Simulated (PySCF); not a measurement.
# C4H12N2Si (SMILES C[C@H]1CC[Si]1(N)N): what the fields show

Input file:

```
{"job": {"kind": "nmr", "xc": "PBE0", "basis": "pcSseg-1"}, "charge": 0, "multiplicity": 1}
C     -1.417490     1.555265     0.501182
C     -0.939629     0.112173     0.467931
C     -1.309977    -0.654967    -0.820842
C      0.026587    -1.361088    -1.124426
Si     0.919138    -0.273999     0.172688
N      1.769751    -0.828919     1.567874
N      2.007393     0.848907    -0.558271
H     -1.094428     2.044479     1.417904
H     -1.014192     2.113250    -0.342322
H     -2.505359     1.605295     0.451522
H     -1.349761    -0.400915     1.340743
H     -1.563221     0.046317    -1.615932
H     -2.148017    -1.340482    -0.697162
H     -0.012624    -2.418697    -0.870054
H      0.328300    -1.293478    -2.166633
H      2.752411    -1.016995     1.459017
H      1.342147    -1.545498     2.130307
H      2.508848     1.472292     0.053172
H      1.690319     1.346312    -1.374161
```

Run with:

```sh
OMP_NUM_THREADS=1 python probes_run.py task.json out
```

Geometry: GFN2-xTB.

Theory: PBE0/pcSseg-1, SCF density, gas phase, non-relativistic (PySCF 2.14.0).

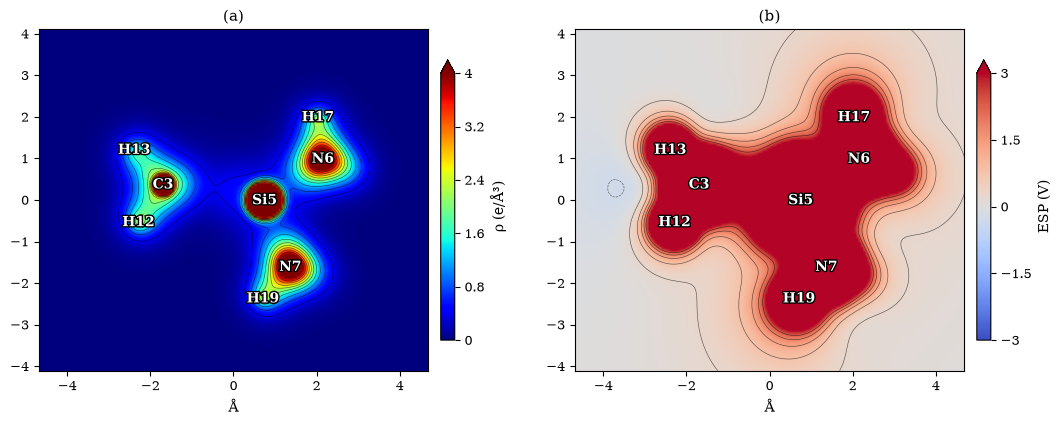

Figure 1. (a) electron density; (b) electrostatic potential on the plane of atoms Si5, N7 and H19.

Read the bonding off the picture.

Answer. The section cuts through C, Si, N and H sites.
Si–N (1.73 Å): the density is about 1.1 e/Å³ at the midpoint.
N–H (1.01 Å): the density is about 2.8 e/Å³ at the midpoint.
C–H (1.09 Å): ρ is about 2 e/Å³ halfway.
The potential has no marked negative region in this plane.

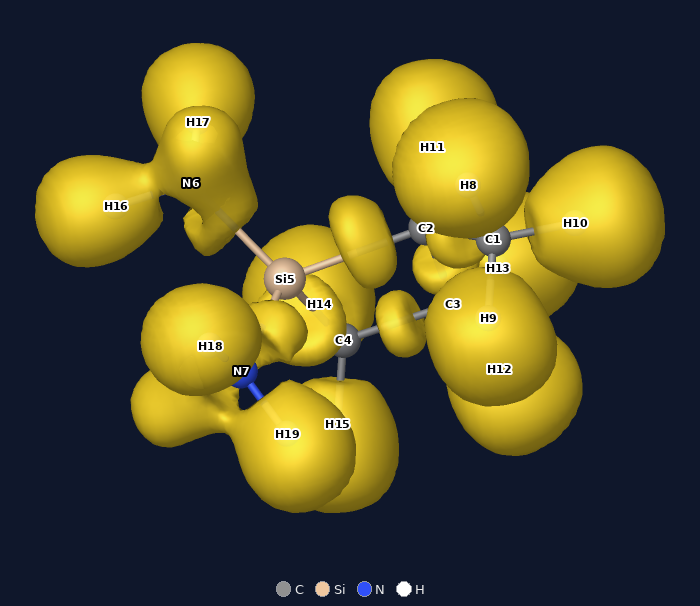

Figure 2. Isosurface of the electron localisation function at 0.8 (yellow), seen from one side. Core shells and regions of very low density are left out.

Identify the bonds, lone pairs and shells in this picture.

Answer. The ELF exceeds this value in three regions between bonded C–C atoms (shared pairs), two regions between bonded C–Si atoms (shared pairs), eight regions around hydrogen nuclei and two joined regions spread over several atoms (H, N), in which their bonds and any lone pairs are merged.


C–C (1.52 Å): the ELF peaks at about 0.95 between the atoms: a covalent bond. Si–N (1.73 Å): the ELF peaks at about 0.90 between the atoms, as expected for a polar covalent bond.

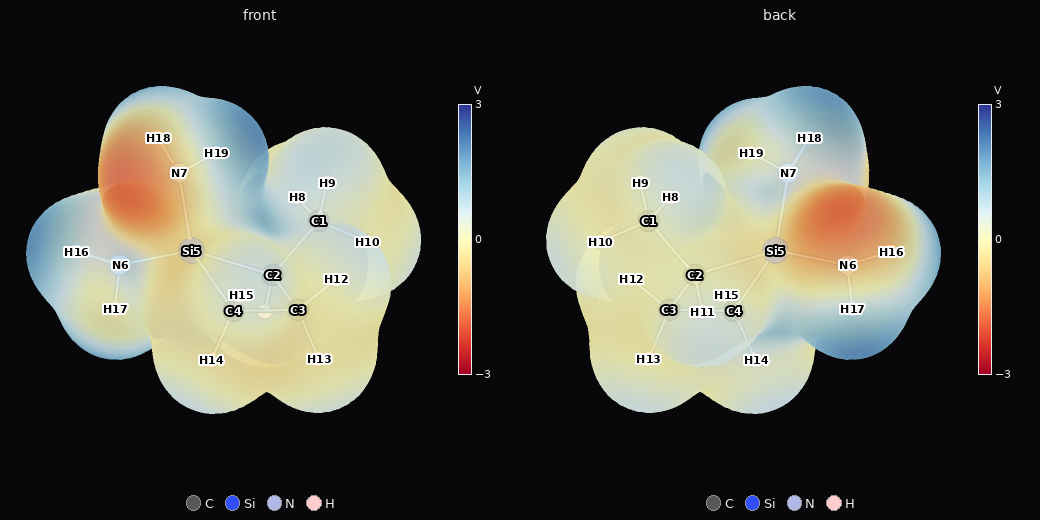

Figure 3. The electrostatic potential painted on the density surface at 0.004 e/bohr³, seen from the front and from behind; the colour scale runs from red (negative) to blue (positive).

Where is the surface potential most negative and most positive?

Answer. The most negative region (about −1.7 V) lies over N6 and N7, the most positive (about +2.1 V) over H17 and H19.

Time and hardware: the PBE0/pcSseg-1 NMR shielding run behind this (19 atoms in its input) took 1.9 min (wall time) on one thread of Intel Xeon at 2.5 GHz, with a peak memory of 0.88 GiB. The host was shared with other jobs, which can slow a run.
